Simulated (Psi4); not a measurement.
# GeNH3 (SMILES [NH2][GeH]): TPSS/def2-TZVP

What is the vertical singlet–triplet gap of GeNH3 at TPSS/def2-TZVP? 

Program for the calculation: Psi4 1.11.

## (1) The molecule

The species is GeNH3 (5 atoms), meant as a singlet with charge 0. As SMILES, `[NH2][GeH]`. Geometry: relaxed at PBE0-D4/def2-TZVP. This is one conformer, not always the lowest.

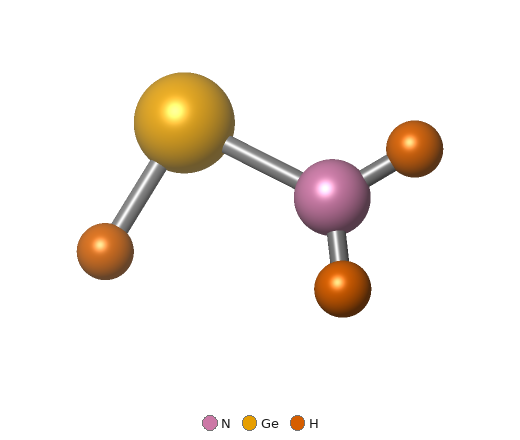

Viewed from a chosen angle; nitrogen pink, germanium amber, hydrogen orange.

## (2) The energy at TPSS/def2-TZVP

calc.py reads:

```python
import psi4

psi4.set_memory('1600 MB')
psi4.set_num_threads(1)
psi4.core.set_output_file('geh3n.out', False)

m = psi4.geometry("""
N
Ge 1 1.81556
H 1 1.0075 2 121.87779
H 1 1.00715 3 112.4737 2 -179.99527
H 2 1.601587 1 92.63576 4 -0.0344
symmetry c1
no_reorient
no_com
""")

options = {'basis': 'def2-TZVP', 'puream': True, 'e_convergence': 1e-09, 'd_convergence': 1e-08, 'scf_type': 'pk', 'dft_radial_points': 99, 'dft_spherical_points': 590}
psi4.set_options(options)

e_tot, wfn = psi4.energy('tpss', return_wfn=True)
psi4.oeprop(wfn, 'MAYER_INDICES', 'LOWDIN_CHARGES', 'DIPOLE')
print(f'tpss energy: {e_tot:.10f} Eh')
```

Command:

```
python calc.py
```

geh3n.out:

```text
=> Loading Basis Set <=

    Name: DEF2-TZVP
    Role: ORBITAL
    Keyword: BASIS

         ---------------------------------------------------------
                                   SCF
                              RKS Reference
                        1 Threads,   1525 MiB Core
         ---------------------------------------------------------

  ==> Geometry <==

    Molecular point group: c1
    Full point group: C1

    Geometry (in Angstrom), charge = 0, multiplicity = 1:

       Center              X                  Y                   Z               Mass
    ------------   -----------------  -----------------  -----------------  -----------------
         N            0.000008128658     0.017317569322    -1.484198975959    14.003074004430
         GE           0.000008128658     0.017317569322     0.331361024041    73.921177761000
         H            0.000008128658     0.872862859242    -2.016268996630     1.007825032230
         H            0.000084958604    -0.801100183312    -2.071177253897     1.007825032230
         H           -0.000802244224    -1.582574847032     0.405012350957     1.007825032230

  Running in c1 symmetry.

  Rotational constants: A =      4.26296  B =      0.35445  C =      0.32724 [cm^-1]
  Rotational constants: A = 127800.46359  B =  10626.20273  C =   9810.49162 [MHz]
  Nuclear repulsion =   98.834781575710707

  Charge       = 0
  Multiplicity = 1
  Electrons    = 42
  Nalpha       = 21
  Nbeta        = 21

  ==> Algorithm <==

  SCF Algorithm Type is PK.
  DIIS enabled.
  MOM disabled.
  Fractional occupation disabled.
  Guess Type is SAD.
  Energy threshold   = 1.00e-09
  Density threshold  = 1.00e-08
  Integral threshold = 1.00e-12

  ==> Primary Basis <==

  Basis Set: DEF2-TZVP
    Blend: DEF2-TZVP
    Number of shells: 39
    Number of basis functions: 97
    Number of Cartesian functions: 109
    Spherical Harmonics?: true
    Max angular momentum: 3

  ==> DFT Potential <==

   => LibXC <=

    Version 7.1.2

   => Composite Functional: TPSS <=

    TPSS Meta-GGA XC Functional

    Deriv               =              1
    GGA                 =           TRUE
    Meta                =           TRUE

    Exchange Hybrid     =          FALSE
    MP2 Hybrid          =          FALSE

   => Exchange Functionals <=

    1.0000   XC_MGGA_X_TPSS

   => Correlation Functionals <=

    1.0000   XC_MGGA_C_TPSS

   => LibXC Density Thresholds  <==

    XC_MGGA_C_TPSS:  1.00E-15
    XC_MGGA_X_TPSS:  1.00E-15

   => Molecular Quadrature <=

    Radial Scheme          =       TREUTLER
    Pruning Scheme         =           NONE
    Nuclear Scheme         =       TREUTLER

    Blocking Scheme        =         OCTREE
    BS radius alpha        =              1
    Pruning alpha          =              1
    Radial Points          =             99
    Spherical Points       =            590
    Total Points           =         277689
    Total Blocks           =           2052
    Max Points             =            256
    Max Functions          =             96
    Weights Tolerance      =       1.00E-15

  ==> Integral Setup <==

  Using in-core PK algorithm.
   Calculation information:
      Number of atoms:                   5
      Number of AO shells:              39
      Number of primitives:             76
      Number of atomic orbitals:       109
      Number of basis functions:        97

      Integral cutoff                 1.00e-12
      Number of threads:                 1

  Performing in-core PK
  Using 22595762 doubles for integral storage.
  We computed 292687 shell quartets total.
  Whereas there are 304590 unique shell quartets.

  ==> DiskJK: Disk-Based J/K Matrices <==

    J tasked:                  Yes
    K tasked:                   No
    wK tasked:                  No
    Memory [MiB]:              675
    Schwarz Cutoff:          1E-12

  Cached 25.0% of DFT collocation blocks in 0.404 [GiB].

  Minimum eigenvalue in the overlap matrix is 2.6200258442E-03.
  Reciprocal condition number of the overlap matrix is 4.3796916759E-04.
    Using symmetric orthogonalization.

  ==> Pre-Iterations <==

  SCF Guess: Superposition of Atomic Densities via on-the-fly atomic UHF (no occupation information).

   -------------------------
    Irrep   Nso     Nmo
   -------------------------
     A         97      97
   -------------------------
    Total      97      97
   -------------------------

  ==> Iterations <==

                        Total Energy        Delta E     RMS |[F,P]|

   @RKS iter SAD: -2130.20960976699644   -2.13021e+03   0.00000e+00
   @RKS iter   1: -2131.84665157164409   -1.63704e+00   3.24974e-02 DIIS/ADIIS
   @RKS iter   2: -2121.41172585628965    1.04349e+01   9.41432e-02 DIIS/ADIIS
   @RKS iter   3: -2132.95125058898702   -1.15395e+01   1.97967e-02 DIIS/ADIIS
   @RKS iter   4: -2133.45571649115618   -5.04466e-01   4.82467e-03 DIIS/ADIIS
   @RKS iter   5: -2133.53517690204490   -7.94604e-02   2.10412e-03 DIIS/ADIIS
   @RKS iter   6: -2133.55457575304581   -1.93989e-02   2.75130e-04 DIIS/ADIIS
   @RKS iter   7: -2133.55498685072234   -4.11098e-04   7.12143e-05 DIIS
   @RKS iter   8: -2133.55501826758655   -3.14169e-05   1.51385e-05 DIIS
   @RKS iter   9: -2133.55501977682616   -1.50924e-06   2.67396e-06 DIIS
   @RKS iter  10: -2133.55501982854639   -5.17202e-08   4.16168e-07 DIIS
   @RKS iter  11: -2133.55501982977239   -1.22600e-09   1.22189e-07 DIIS
   @RKS iter  12: -2133.55501982985379   -8.13998e-11   1.68611e-08 DIIS
   @RKS iter  13: -2133.55501982985879   -5.00222e-12   2.05579e-09 DIIS
  Energy and wave function converged.

  ==> Post-Iterations <==

   Electrons on quadrature grid:
      Ntotal   =   42.0000007319 ; deviation = 7.319e-07

    Orbital Energies [Eh]
    ---------------------

    Doubly Occupied:

       1A   -397.696492     2A    -49.272603     3A    -43.812140
       4A    -43.809470     5A    -43.808111     6A    -14.102755
       7A     -6.008169     8A     -4.201879     9A     -4.194499
      10A     -4.189804    11A     -1.076734    12A     -1.073860
      13A     -1.070072    14A     -1.067995    15A     -1.064539
      16A     -0.792080    17A     -0.474471    18A     -0.456728
      19A     -0.314673    20A     -0.251457    21A     -0.206107

    Virtual:

      22A     -0.085648    23A     -0.005677    24A      0.053542
      25A      0.078532    26A      0.084430    27A      0.174022
      28A      0.183590    29A      0.204373    30A      0.253331
      31A      0.265264    32A      0.300610    33A      0.305562
      34A      0.315176    35A      0.380979    36A      0.404001
      37A      0.411210    38A      0.422668    39A      0.459699
      40A      0.486424    41A      0.595262    42A      0.600474
      43A      0.837276    44A      0.845272    45A      0.867360
      46A      0.873803    47A      0.911652    48A      0.967251
      49A      0.973377    50A      1.028228    51A      1.045499
      52A      1.116163    53A      1.153770    54A      1.228774
      55A      1.257859    56A      1.303428    57A      1.406301
      58A      1.477102    59A      1.484967    60A      1.683213
      61A      1.803614    62A      1.816672    63A      1.882209
      64A      1.894833    65A      1.995952    66A      2.146227
      67A      2.189174    68A      2.315497    69A      2.359357
      70A      2.384735    71A      2.466268    72A      2.534215
      73A      2.604666    74A      2.622386    75A      2.649132
      76A      2.749196    77A      2.784855    78A      2.876481
      79A      3.127171    80A      3.277347    81A      3.623696
      82A      3.980507    83A      4.046910    84A      4.141575
      85A      4.248948    86A      4.275999    87A      4.452847
      88A      4.478453    89A      4.554712    90A      4.702395
      91A      4.737146    92A      4.904556    93A      4.980870
      94A      5.348554    95A      5.745734    96A      5.842943
      97A     31.631208

    Final Occupation by Irrep:
              A
    DOCC [    21 ]
    NA   [    21 ]
    NB   [    21 ]

  @RKS Final Energy: -2133.55501982985879

   => Energetics <=

    Nuclear Repulsion Energy =             98.8347815757107071
    One-Electron Energy =               -3167.8873443798202061
    Two-Electron Energy =                1022.5180385471240925
    DFT Exchange-Correlation Energy =     -87.0204955728730738
    Empirical Dispersion Energy =           0.0000000000000000
    VV10 Nonlocal Energy =                  0.0000000000000000
    Total Energy =                      -2133.5550198298587929

Computation Completed

Properties will be evaluated at   0.000000,   0.000000,   0.000000 [a0]

Properties computed using the SCF density matrix

 Multipole Moments:

 ------------------------------------------------------------------------------------
     Multipole            Electronic (a.u.)      Nuclear  (a.u.)        Total (a.u.)
 ------------------------------------------------------------------------------------

 L = 1.  Multiply by 2.5417464519 to convert [e a0] to [Debye]
 Dipole X            :          0.0008991           -0.0007410            0.0001581
 Dipole Y            :          1.6535145           -1.5787282            0.0747864
 Dipole Z            :          5.8964465           -6.5540879           -0.6576414
 Magnitude           :                                                    0.6618801

 ------------------------------------------------------------------------------------

	total time  =         23 seconds =       0.38 minutes

Properties will be evaluated at   0.000000,   0.000000,   0.000000 [a0]
OEProp: No title given, name of density matrix used for the following properties is 'SCF density'

 Multipole Moments:

 ------------------------------------------------------------------------------------
     Multipole            Electronic (a.u.)      Nuclear  (a.u.)        Total (a.u.)
 ------------------------------------------------------------------------------------

 L = 1.  Multiply by 2.5417464519 to convert [e a0] to [Debye]
 Dipole X            :          0.0008991           -0.0007410            0.0001581
 Dipole Y            :          1.6535145           -1.5787282            0.0747864
 Dipole Z            :          5.8964465           -6.5540879           -0.6576414
 Magnitude           :                                                    0.6618801

 ------------------------------------------------------------------------------------
  Lowdin Charges: (a.u.)
   Center  Symbol    Alpha    Beta     Spin     Total
       1     N     3.66732  3.66732  0.00000 -0.33464
       2    GE    15.91812 15.91812  0.00000  0.16376
       3     H     0.43096  0.43096  0.00000  0.13809
       4     H     0.42942  0.42942  0.00000  0.14115
       5     H     0.55418  0.55418  0.00000 -0.10836

  Total alpha = 21.00000, Total beta = 21.00000, Total charge = -0.00000

  Mayer Bond Indices:

  Irrep: 1 Size: 5 x 5

                 1                   2                   3                   4                   5

    1     0.00000000000000     1.26377208204250     0.91218383101154     0.90682421806551     0.00154386960727
    2     1.26377208204250     0.00000000000000     0.01925193675473     0.02607817629904     0.94129140871693
    3     0.91218383101154     0.01925193675473     0.00000000000000     0.00252228968129     0.00625433040947
    4     0.90682421806551     0.02607817629904     0.00252228968129     0.00000000000000    -0.00473047113490
    5     0.00154386960727     0.94129140871693     0.00625433040947    -0.00473047113490     0.00000000000000

  Atomic Valences:

 #  #
 Irrep: 1
      1:    3.084324000726820
      2:    2.250393603813202
      3:    0.940212387857028
      4:    0.930694212910943
      5:    0.944359137598766
```

Standard output:

```text
tpss energy: -2133.5550198299 Eh
```

Wall time 25 s (1 thread of Intel Xeon 6975P-C (Granite Rapids), shared host); peak memory 0.84 GiB.

(Continued in part 2 of 2.)
